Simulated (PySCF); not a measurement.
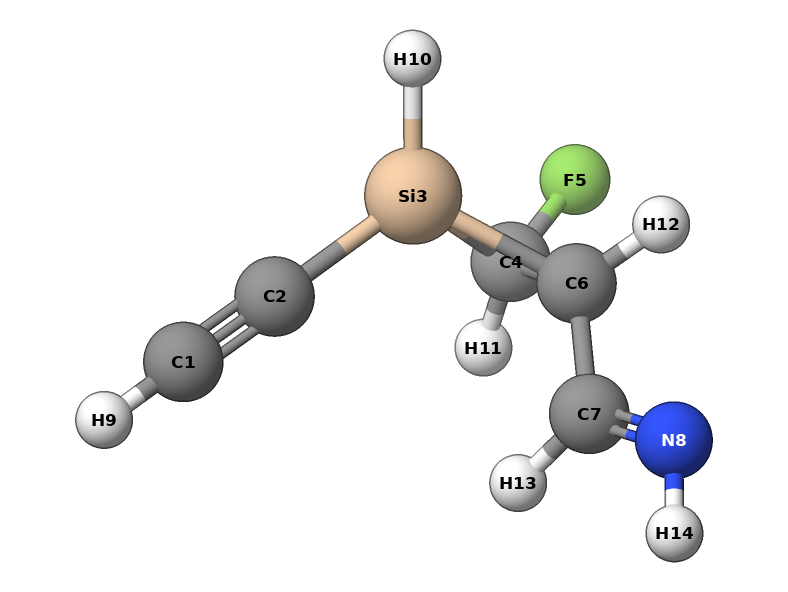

The computed structure is the end point of a GFN2-xTB optimisation. No frequency run is at hand to confirm it as a minimum. Properties computed with B3LYP/pcJ-1 indirect spin-spin coupling, non-relativistic, gas phase (PySCF 2.14.0). Isotopes: 13C, 19F, 1H, 15N, 29Si.

Give the spin–spin coupling constants of these pairs, with the number of bonds between them: C7/N8, Si3/H11, Si3/C7, Si3/H12, F5/C6, C6/N8, N8/H13, Si3/H9, C4/N8, F5/H12, F5/C7, N8/H12.

```tsv
pair	bonds apart	J (Hz)
C7, N8	1	−7.6
Si3, H11	2	−3.0
Si3, C7	2	5.2
Si3, H12	2	5.3
F5, C6	2	4.9
C6, N8	2	−14.0
N8, H13	2	3.4
Si3, H9	3	−6.6
C4, N8	3	−2.1
F5, H12	3	35.2
F5, C7	3	−3.7
N8, H12	3	−2.8
```

Density functionals are unreliable for couplings to fluorine, so those rows may be far off.

The geometry is semi-empirical. Around Si such bond lengths and angles can be off by a tenth of an ångström or more and by several degrees, and values that hang on the shape move with them.

The B3LYP/pcJ-1 indirect spin-spin coupling run behind this (14 atoms in its input) took 2.7 min (wall time) on one thread of Arm Neoverse N1, with a peak memory of 1.1 GiB. The host was shared with other jobs.
